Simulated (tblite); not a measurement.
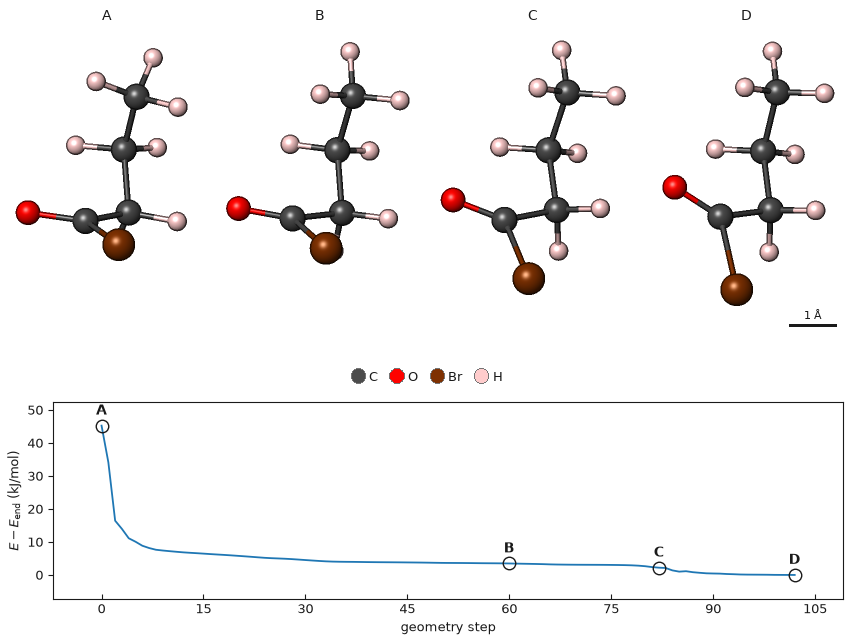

Frames of a relaxation of C4H7BrO, marked on the history of the run. A ball-and-stick model, seen from a free direction.

Level of theory: GFN2-xTB geometry optimisation, gas phase in tblite 0.8.0. 

### Describe the path.

After 102 geometry steps the energy has fallen by 45.2 kJ/mol. The largest move after the best rigid fit is that of the Br atom, 1.19 Å. Largest moves by element: Br 1.19 Å, O 0.66 Å, H 0.54 Å, C 0.19 Å. Some distances before and after: C–O 1.252 → 1.177 Å, Br–C 1.928 → 1.992 Å, C–H 1.127 → 1.087 Å, C–C 1.497 → 1.524 Å. Among the angles between lasting bonds that change: C–C–O 120.4° → 131.2°, C–C–Br 119.7° → 110.6°, C–C–H 104.1° → 110.2°. Among other motions, groups turn about C–C by about 50°, C–C by about 20°. From step 0 to 60: an H atom moves most (0.42 Å), energy −41.8 kJ/mol. From step 60 to 82: the Br atom moves most (0.73 Å), energy −1.27 kJ/mol. From step 82 to 102: the O atom moves most (0.42 Å), energy −2.20 kJ/mol.
